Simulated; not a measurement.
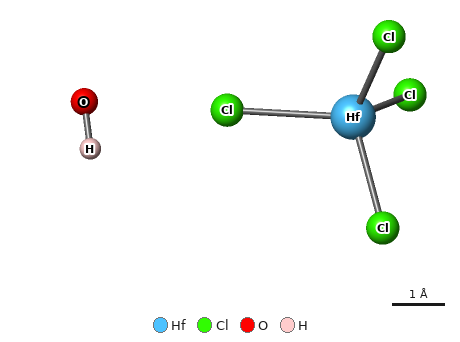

HfHOCl$_{4}$ (multiplicity 2), before the relaxation. The picture is a ball-and-stick view, seen at a tilt.

The run was meant to prepare an end point of a later path (reaction) calculation, from a guessed geometry; whether the relaxed structure still is that end point isn't judged here.

Computed with an electronic-structure code, UHF/def2-SVP.

Input
```yaml
crystal:
  periodic: [false, false, false]
  atoms:
    - { symbol: Hf, position_ang: [0.003717, 0.004977, -0.072026] }
    - { symbol: Cl, position_ang: [-0.003212, -0.00533, 2.398364] }
    - { symbol: Cl, position_ang: [2.208198, -0.000659, -0.875758] }
    - { symbol: Cl, position_ang: [-1.103623, 1.911217, -0.875805] }
    - { symbol: Cl, position_ang: [-1.101557, -1.908678, -0.86519] }
    - { symbol: O, position_ang: [-0.005907, -0.008698, 5.200959] }
    - { symbol: H, position_ang: [-0.509416, -0.79393, 4.998956] }
magnetization:
  spin_polarized: true
  initial_magnetization: 1
basis:
  gaussian: { orbitals: def2-SVP }
hamiltonian:
  xc: hf
relax:
  f_tol: 0.03
  max_steps: 50
output:
  orbitals: {}
```

Launched with:
```bash
dft run input.yaml --threads 4 --pin off --max-ram 5120MiB --backend cpu --events-out ev --progress --plain --runs-dir out
```

> What does the optimiser find from here?

After 14 accepted moves (20 points after the start) the energy has fallen by 19.3 kJ/mol. The largest force component goes from 1.9 to 0.017 eV/Å. The line search rejected the trial steps at points 3, 5, 9, 12, 17, 19 of the run, counted from 0. The forces were under the threshold at step 16 (counted from 0), but the run went on from there. O6 moves most after the best rigid fit: 0.91 Å. By element the largest moves are O 0.91 Å, H 0.52 Å, Cl 0.28 Å, Hf 0.17 Å. Some distances before and after: Hf1–Cl2 2.470 → 2.364 Å. Cost: 2.6 min on 4 threads of Arm Neoverse V1 (shared host), peak memory 0.71 GiB.

The structure at the end:

```xyz
7

Hf   -0.0083   -0.0142   -0.2358
Cl   -0.0436   -0.0674    2.1273
Cl    2.2199    0.0035   -0.9820
Cl   -1.1055    1.9233   -0.9871
Cl   -1.1056   -1.9164   -1.0726
O    -0.2384   -0.3715    6.0077
H    -0.2303   -0.3585    5.0520
```

The end point in the same view:

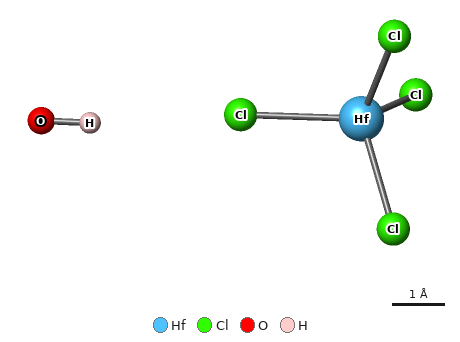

Limits of the set-up: the start holds two separate molecules, 2.8 Å apart at their closest, whose relative position is a soft coordinate and is computed without a dispersion correction; Hartree-Fock leaves out electron correlation.
